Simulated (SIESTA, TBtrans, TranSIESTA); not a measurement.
# 11 atomic layers of InAs(001), As-terminated, between W(100) leads (relaxed at zero bias, lead layers held): electron transport, part 2 of 4

Which level of theory is enough for the transmission of 11 atomic layers of InAs(001), As-terminated, between W(100) leads (relaxed at zero bias, lead layers held)? The current runs along the third cell vector; the first and last atoms are layers of the leads.

SIESTA 5.4.2, TranSIESTA 5.4.2 and TBtrans 5.4.2; PBE, numerical atomic orbitals (DZP), PseudoDojo norm-conserving files converted to PSML; other levels are named step by step (the session's first sound run).

So far. Step 2 (Relaxing the channel): The path lists 10 of the run's 11 geometries; the energy of the last one is missing from the table. From the first geometry to the last the energy changes by -1.28 eV. Step 3 (The electrode): SIESTA lists orbital radii in bohr. The longest on the lead's atoms, 6.68 bohr, is 3.54 Å, so two such orbitals overlap up to 7.07 Å; the nearest atoms of layers two apart are 8.26 Å apart. The projectors of the pseudopotentials let the Hamiltonian reach a little farther than the overlap.

### Step 4. Self-consistent junction, 0 V

This step: PBE, numerical atomic orbitals (DZP), PseudoDojo norm-conserving files converted to PSML; open system by non-equilibrium Green functions (TranSIESTA 5.4.2).

System of this step: 11 atomic layers of InAs(001), As-terminated, between W(100) leads as built, then relaxed. The cell holds 37 atoms: 26 W, 6 As and 5 In. Cell: a = 4.497 Å, b = 4.497 Å, c = 37.803 Å, α = 90.0°, β = 90.0°, γ = 90.0°. Regions: left electrode layer, 8 atoms (8 W); scattering region, 21 atoms (10 W, 6 As and 5 In); right electrode layer, 8 atoms (8 W). The structure's axis is c.

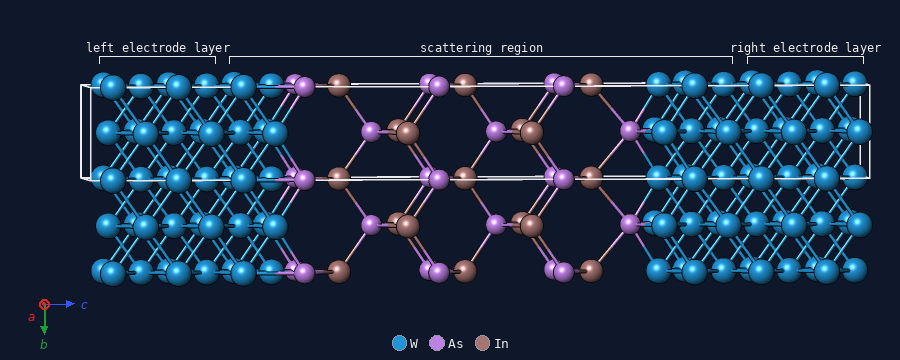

The cell of this step (tungsten blue, arsenic purple, indium brown). 1×2×1 cells are drawn. Some periodic images of atoms are drawn too.

Now the junction itself. A periodic cycle gives a start, then the density is found from Green functions with open boundaries, summed on a complex contour that starts below the deepest valence shell.

DEV.fdf reads:

```
SystemLabel DEV
NumberOfAtoms 37
NumberOfSpecies 3
%block ChemicalSpeciesLabel
  1 74 W
  2 33 As
  3 49 In
%endblock ChemicalSpeciesLabel
LatticeConstant 1.0 Ang
%block LatticeVectors
  4.497199 0.000000 0.000000
  0.000000 4.497199 0.000000
  0.000000 0.000000 37.803423
%endblock LatticeVectors
AtomicCoordinatesFormat Ang
%block AtomicCoordinatesAndAtomicSpecies
  0.000000 0.000000 0.795000 1
  2.248600 2.248600 0.795000 1
  2.248600 0.000000 2.385000 1
  0.000000 2.248600 2.385000 1
  0.000000 0.000000 3.975000 1
  2.248600 2.248600 3.975000 1
  2.248600 0.000000 5.565000 1
  0.000000 2.248600 5.565000 1
  0.000000 0.000000 7.121205 1
  2.248600 2.248600 7.201257 1
  2.248600 0.000000 8.709206 1
  0.000000 2.248600 8.666189 1
  0.000001 0.000000 10.086849 2
  2.248600 0.000000 11.980800 3
  2.248600 2.248600 13.552008 2
  0.000001 2.248599 15.101277 3
  0.000000 0.000000 16.608652 2
  2.248600 0.000000 18.106351 3
  2.248600 2.248600 19.604345 2
  0.000000 2.248600 21.110671 3
  0.000000 0.000000 22.657815 2
  2.248600 0.000000 24.224043 3
  2.248601 2.248600 26.113516 2
  2.248600 0.000001 27.496514 1
  0.000001 2.248600 27.538935 1
  0.000001 0.000001 29.006285 1
  2.248600 2.248600 29.086303 1
  2.248600 0.000001 30.645460 1
  0.000001 2.248600 30.646117 1
  0.000000 0.000000 32.238423 1
  2.248600 2.248600 32.238423 1
  2.248600 0.000000 33.828423 1
  0.000000 2.248600 33.828423 1
  0.000000 0.000000 35.418423 1
  2.248600 2.248600 35.418423 1
  2.248600 0.000000 37.008423 1
  0.000000 2.248600 37.008423 1
%endblock AtomicCoordinatesAndAtomicSpecies
XC.Functional GGA
XC.Authors PBE
PAO.BasisSize DZP
PAO.EnergyShift 0.01 Ry
PAO.SplitNorm 0.15
Mesh.Cutoff 300 Ry
ElectronicTemperature 300 K
Spin non-polarized
MaxSCFIterations 200
SCF.MustConverge true
SCF.DM.Tolerance 0.002
SCF.H.Tolerance 0.03 eV
TS.SCF.DM.Tolerance 0.0001
TS.SCF.H.Tolerance 2.205e-04 Ry
SCF.Mixer.Method Pulay
SCF.Mixer.Weight 0.05
SCF.Mixer.History 10
WriteMullikenPop 1
%block kgrid.MonkhorstPack
  6 0 0 0.0
  0 6 0 0.0
  0 0 2 0.0
%endblock kgrid.MonkhorstPack
%block TS.Elecs
  Left
  Right
%endblock TS.Elecs
%block TS.Elec.Left
  HS ELEC.TSHS
  DM-init bulk
  chemical-potential Left
  semi-inf-direction -A3
  electrode-position 1
  bulk true
  Eta 0.0001 eV
  Out-of-core true
  tbt.Out-of-core false
%endblock TS.Elec.Left
%block TS.Elec.Right
  HS ELEC.TSHS
  DM-init bulk
  chemical-potential Right
  semi-inf-direction +A3
  electrode-position end -1
  bulk true
  Eta 0.0001 eV
  Out-of-core true
  tbt.Out-of-core false
%endblock TS.Elec.Right
%block TS.ChemPots
  Left
  Right
%endblock TS.ChemPots
%block TS.ChemPot.Left
  mu V/2
  contour.eq
    begin
      C-Left
      T-Left
    end
%endblock TS.ChemPot.Left
%block TS.Contour.C-Left
  part circle
  from -100.0 eV + V/2 to -10 kT + V/2
  points 40
  method g-legendre
%endblock TS.Contour.C-Left
%block TS.Contour.T-Left
  part tail
  from prev to inf
  points 10
  method g-fermi
%endblock TS.Contour.T-Left
%block TS.ChemPot.Right
  mu -V/2
  contour.eq
    begin
      C-Right
      T-Right
    end
%endblock TS.ChemPot.Right
%block TS.Contour.C-Right
  part circle
  from -100.0 eV - V/2 to -10 kT - V/2
  points 40
  method g-legendre
%endblock TS.Contour.C-Right
%block TS.Contour.T-Right
  part tail
  from prev to inf
  points 10
  method g-fermi
%endblock TS.Contour.T-Right
TS.Elecs.Neglect.Principal true
TS.Contours.Eq.Pole 2.5 eV
%block TS.Contours.nEq
  neq
%endblock TS.Contours.nEq
%block TS.Contour.nEq.neq
  part line
  from -|V|/2 - 5 kT to |V|/2 + 5 kT
  delta 0.02 eV
  method mid-rule
%endblock TS.Contour.nEq.neq
Diag.ParallelOverK true
SaveElectrostaticPotential true
DM.UseSaveDM true
SolutionMethod transiesta
TS.Voltage 0 eV
TS.SCF.dQ.Converge false
TS.Contours.nEq.Eta 0.005 eV
```

Launch:

```sh
$ OMP_NUM_THREADS=1 mpirun -n 4 siesta DEV.fdf > dzp.scf0.out
```

The log of the run:

```text
[set-up: chosen lines alone; mixer, timer, moment and ruler lines and repeats of a warning are left out throughout]
                           *  WELCOME TO SIESTA  *
reinit: Reading from file DEV.fdf
reinit: System Label: DEV
Semicore shell(s) with  8 electrons included in the valence for W
Semicore shell(s) with 10 electrons included in the valence for As
Semicore shell(s) with 10 electrons included in the valence for In
# WARNING: This information might be incomplete!
siesta: System type = bulk
initatomlists: Number of atoms, orbitals, and projectors:     37   692  1030
redata: Spin configuration                          = none
redata: Mesh Cutoff                                 =   300.0000 Ry
redata: Max. number of SCF Iter                     =      200
Total number of electrons:   519.000000
siesta: k-grid: Number of k-points = 46
Electrode: Left has very few k-points in the semi-infinite direction, at least 20 is recommended.
ts: Voltage                                         =    0.0000 Volts
ts: Electronic temperature                          =  300.000000 K
ts: Solution method                                 =    BTD
ts:           >> Electrodes <<
ts: >> Left
ts:   Semi-infinite direction for electrode         = negative wrt. E3
ts:   Chemical shift                                =    0.000000 eV
ts:   Electronic temperature                        =  300.000000 K
ts:   Bulk H, S in electrode region                 =    T
ts: >> Right
ts:   Semi-infinite direction for electrode         = positive wrt. E3
ts:   Chemical shift                                =    0.000000 eV
ts:   Electronic temperature                        =  300.000000 K
ts:   Bulk H, S in electrode region                 =    T
ts:            >> Residual contour <<
ts:    Number of poles                              =   16
ts:          >> Equilibrium contour <<
 Left principal cell is perfect!
 Right principal cell is perfect!
Attempting to read DM, EDM from TSDE file... Failed...
Attempting to read DM from file... Failed...
transiesta: Initialization run using siesta
InitMesh: MESH = 48 x 48 x 400 = 921600
InitMesh: Mesh cutoff (required, used) =   300.000   309.428 Ry
[...]
iscf     Eharris(eV)        E_KS(eV)     FreeEng(eV)     dDmax    Ef(eV) dHmax(eV)
   scf:    1   -79607.194984   -79873.836837   -79873.864439  1.382231 -2.327569105.548637
   scf:    2   -71980.390358   -77591.048760   -77591.114909  0.573238 -0.470438559.343641
   scf:    3   -79798.334743   -79968.092431   -79968.120600  0.600979 -2.300654 20.797589
   scf:    4   -79970.512091   -79971.453287   -79971.483071  0.059741 -2.204883 15.910336
   scf:    5   -79974.770741   -79974.174245   -79974.205358  0.024730 -2.203828  8.783339
   scf:    6   -79970.577109   -79975.806340   -79975.846428  0.070615 -2.218123 23.268277
   scf:    7   -79980.939028   -79983.031640   -79983.064192  0.135599 -2.681134 12.167207
   scf:    8   -79983.408360   -79983.737503   -79983.762622  0.116196 -3.048776 18.506760
   scf:    9   -79988.803566   -79987.379011   -79987.407899  0.026944 -3.024735  4.325396
   scf:   10   -79969.937321   -79982.386764   -79982.418300  0.057538 -2.998355 24.107778
   scf:   11   -79988.806481   -79986.119330   -79986.151411  0.014273 -3.054730 13.707846
   scf:   12   -79987.316353   -79987.795162   -79987.825846  0.029172 -3.127310  2.091056
   scf:   13   -79987.876971   -79987.846345   -79987.876910  0.005046 -3.142721  1.323392
   scf:   14   -79987.853473   -79987.866041   -79987.896931  0.007058 -3.147545  0.794844
   scf:   15   -79987.862772   -79987.865371   -79987.896383  0.002999 -3.151749  1.009791
   scf:   16   -79987.874522   -79987.872931   -79987.903942  0.002031 -3.155530  0.224398
   scf:   17   -79987.872856   -79987.873392   -79987.904352  0.001081 -3.157430  0.199904
   scf:   18   -79987.873726   -79987.873834   -79987.904901  0.000784 -3.156827  0.081015
   scf:   19   -79987.874045   -79987.873962   -79987.905057  0.000705 -3.160026  0.050172
   scf:   20   -79987.873996   -79987.873988   -79987.905092  0.000465 -3.162225  0.015816
SCF Convergence by DM+H criterion
max |DM_out - DM_in|         :     0.0004646102
max |H_out - H_in|      (eV) :     0.0158158626
SCF cycle converged after 20 iterations
[...]
*  WELCOME TO TRANSIESTA  *
[...]
transiesta: Initializing bulk DM in electrodes.
[...]
transiesta: Charge distribution, target =    519.00000
Total charge                  [Q]  :    518.93557
Device                        [D]  :    290.85053
Left                          [E1] :   107.82076
Left                 / device [C1] :     4.07075
Right                         [E2] :   107.82076
Right                / device [C2] :     4.19352
Other                         [O]  :      4.17924
Excess charge                [dQ]  : -6.44324E-02
ts-q:         D        E1        C1        E2        C2         dQ
ts-q:  1543.826   107.821 -1077.982   107.821 -1419.368 -0.125E+04
[...]
iscf     Eharris(eV)        E_KS(eV)     FreeEng(eV)     dDmax    Ef(eV) dHmax(eV)
ts-scf:    1 12069054.030533  6347006.659646  6347006.659646********** -3.162225**********
ts-q:    61.671   107.821    -4.737   107.821     1.149 -0.241E+03
[... further lines left out ...]
ts-q:     0.205   107.821    -0.480   107.821    -0.219 -0.300E+03
ts-scf:   14    15766.607359     8613.912485     8613.912485 75.217167 -3.162225448.193542
ts-q:     0.164   107.821    -0.294   107.821    -0.229 -0.300E+03
ts-scf:   15     8629.409455     8743.385176     8743.385176  1.939432 -3.162225 50.444151
ts-q:     0.164   107.821    -0.293   107.821    -0.227 -0.300E+03
ts-scf:   16     8742.093254     8744.994140     8744.994140  0.020771 -3.162225 23.274973
ts-q:     0.163   107.821    -0.291   107.821    -0.225 -0.300E+03
ts-scf:   17     8744.667929     8747.405444     8747.405444  0.019340 -3.162225 26.710304
ts-q:     0.163   107.821    -0.295   107.821    -0.224 -0.300E+03
ts-scf:   18     8746.655307     8745.371697     8745.371697  0.042750 -3.162225 13.979625
ts-q:     0.165   107.821    -0.303   107.821    -0.221 -0.300E+03
ts-scf:   19     8744.384127     8741.131388     8741.131388  0.074925 -3.162225 28.880625
ts-q:     0.167   107.821    -0.313   107.821    -0.219 -0.300E+03
ts-scf:   20     8739.932215     8735.469671     8735.469671  0.093372 -3.162225 63.194336
ts-q:     0.162   107.821    -0.282   107.821    -0.228 -0.300E+03
ts-scf:   21     8738.907546     8751.834077     8751.834077  0.291878 -3.162225 70.699301
mix: Pulay -- inversion failed, > SVD [rank/size] 6 / 9
ts-q:     0.164   107.821    -0.297   107.821    -0.223 -0.300E+03
ts-scf:   22     8750.211859     8744.114329     8744.114329  0.142633 -3.162225  7.678169
ts-q:     0.164   107.821    -0.298   107.821    -0.223 -0.300E+03
ts-scf:   23     8744.223247     8743.714536     8743.714536  0.002854 -3.162225  0.032880
ts-q:     0.164   107.821    -0.298   107.821    -0.223 -0.300E+03
ts-scf:   24     8743.712185     8743.713490     8743.713490  0.000059 -3.162225  0.007756
ts-q:     0.164   107.821    -0.298   107.821    -0.223 -0.300E+03
ts-scf:   25     8743.712662     8743.715868     8743.715868  0.000016 -3.162225  0.000020
SCF Convergence by DM+H criterion
max |DM_out - DM_in|         :     0.0000164774
max |H_out - H_in|      (eV) :     0.0000198059
     Q(TS) - Q(dev)          :  -299.5365418263
SCF cycle converged after 25 iterations
[...]
siesta: E_KS(eV) =            22961.6661
[...]
Max 5115.328052    constrained
[...]
Max 5115.328052    constrained
[...]
transiesta: Charge distribution, target =    519.00000
Total charge                  [Q]  :    219.46346
Device                        [D]  :      0.16375
Left                          [E1] :   107.82076
Left                 / device [C1] :    -0.29775
Right                         [E2] :   107.82076
Right                / device [C2] :    -0.22331
Other                         [O]  :      4.17924
Excess charge                [dQ]  : -2.99537E+02
[...]
siesta: Final energy (eV):
siesta:  Band Struct. = -108699.280226
siesta:       Kinetic =    8768.857431
siesta:       Hartree = -633088.913455
siesta:         Edftu =       0.000000
siesta:       Eso     =       0.000000
siesta:    Ext. field =       0.000000
siesta:         Exch. =  -11261.455973
siesta:         Corr. =    -709.835869
siesta:     Bulk bias =       0.000000
siesta:   Exch.-corr. =  -11971.291842
siesta:  Ion-electron =  611369.753247
siesta:       Ion-ion =   47883.260730
siesta:       Ekinion =       0.000000
siesta: D3 dispersion =       0.000000
siesta:         Total =   22961.666111
ts:         E-dN  =       0.000000
ts:     Band Stru =     292.222004
ts:       Kinetic =       2.352390
ts:      Ion-elec =  605918.308045
ts:         Total =    8743.715868
siesta:         Fermi =      -3.162225
[...]
WARNING: BASIS_ENTHALPY and BASIS_HARRIS_ENTHALPY files are deprecated. They will be removed in future releases.
[...]
Job completed
Job completed
```

It took 11 min on 4 MPI ranks of Arm Neoverse V2, shared host; peak memory 1.8 GiB.

The run finished; it serves as a test, and its numbers are not taken as the result.

The cycle met its tolerances with 300 electrons missing, so this case is not a sound solution and its transmission is not used. The charge balance is the check that shows it.

### Step 5. The junction at zero bias, case periodic cell

This step: PBE, numerical atomic orbitals (DZP), PseudoDojo norm-conserving files converted to PSML; periodic run of the junction (SIESTA 5.4.2).

Changed here: periodic cell. A periodic run needs no contour and no self-energies in its cycle; at zero bias it agrees with the open one where the leads screen well.

Changes to DEV.fdf since step 4:

```diff
@@ -64,6 +64,4 @@
 SCF.MustConverge true
-SCF.DM.Tolerance 0.002
-SCF.H.Tolerance 0.03 eV
-TS.SCF.DM.Tolerance 0.0001
-TS.SCF.H.Tolerance 2.205e-04 Ry
+SCF.DM.Tolerance 0.0001
+SCF.H.Tolerance 0.001 eV
 SCF.Mixer.Method Pulay
@@ -161,5 +159,3 @@
 DM.UseSaveDM true
-SolutionMethod transiesta
-TS.Voltage 0 eV
-TS.SCF.dQ.Converge false
-TS.Contours.nEq.Eta 0.005 eV
+SolutionMethod diagon
+TS.HS.Save true
```

Launch:

```sh
$ OMP_NUM_THREADS=1 mpirun -n 4 siesta DEV.fdf > periodic.scf0.out
```

The log of the run:

```text
[...]
initatomlists: Number of atoms, orbitals, and projectors:     37   692  1030
siesta: k-grid: Number of k-points = 46
Attempting to read DM from file... Failed...
InitMesh: MESH = 48 x 48 x 400 = 921600
[...]
iscf     Eharris(eV)        E_KS(eV)     FreeEng(eV)     dDmax    Ef(eV) dHmax(eV)
[...]
scf:   26   -79987.874133   -79987.874128   -79987.905235  0.000066 -3.311212  0.001969
   scf:   27   -79987.874133   -79987.874130   -79987.905235  0.000037 -3.311179  0.001452
   scf:   28   -79987.874139   -79987.874135   -79987.905236  0.000061 -3.311135  0.001049
   scf:   29   -79987.874139   -79987.874137   -79987.905236  0.000040 -3.311109  0.000652
[...]
SCF Convergence by DM+H criterion
max |DM_out - DM_in|         :     0.0000400403
max |H_out - H_in|      (eV) :     0.0006518489
SCF cycle converged after 29 iterations
siesta:         Total =  -79987.874137
siesta:         Fermi =      -3.311109
Job completed
```

It took 7.2 min on 4 MPI ranks; peak memory 1.8 GiB.

Counted from each run's Fermi level, the end layer's on-site energies lie 0.046 eV from those of the bulk electrode, a small step on average.

[end of part 2 of 4]

[Logs are printed without paths, hosts, clocks, repeated set-up lines and the standing remarks that a program may print on its own settings, such as how far it seeks lower states.]

[Hosts, paths, dates, database ids (printed as entryN), source tags and the programs' standing remarks are cut or masked in the printed files.]

[The hand estimate by Mott's formula is printed only where it lies within 25 % of the full integral.]
